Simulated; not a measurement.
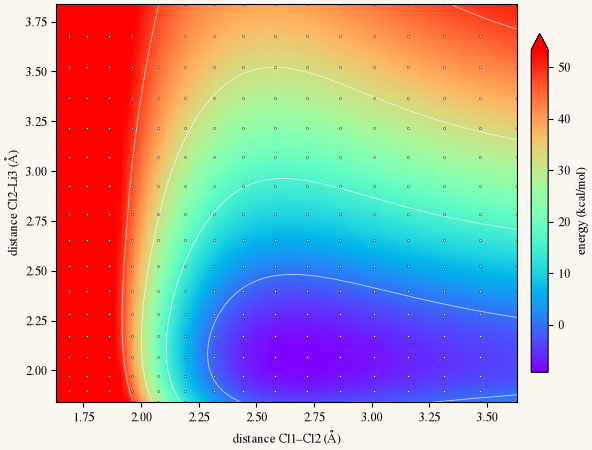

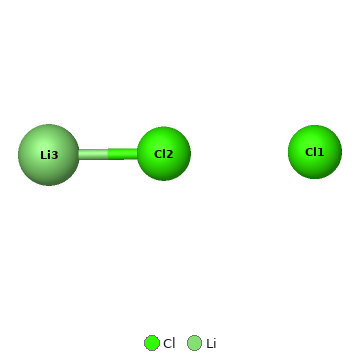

Energy landscape of the system Cl + ClLi, spin multiplicity 2. 
- Coordinates scanned: (1) distance Cl1–Cl2; (2) distance Cl2–Li3.
- Nothing is relaxed (the angle Cl1–Cl2–Li3 is fixed at 180 degrees).
- The scan uses a 17 × 17 grid.
- Points are written as (first, second).
- Energies: kcal/mol, counted from Cl far from the relaxed ClLi (each part in its own basis).
- The calculation used UKS PBE0-D4/def2-SVPD.

The picture shows a smooth colour map with a few white contour lines, dots at the grid points, one colour for all values above the top of the scale. Between grid points the surface is interpolated. The second picture is the structure at the lowest point.

Where are the wells?

The lowest grid point is at (2.718 Å, 2.067 Å), −9 kcal/mol from Cl far from the relaxed ClLi (each part in its own basis). No other kind of well shows on this grid. The highest grid point, (1.632 Å, 1.840 Å), lies 164 kcal/mol above the lowest.

Each point was launched as `dft run input.yaml --threads 1 --pin off --max-ram 2560MiB --backend cpu --events-out ev --progress --plain --runs-dir out`. Time for the 289 points that were run: 17 min on 1 thread of Arm Neoverse V2, with other jobs on the host.
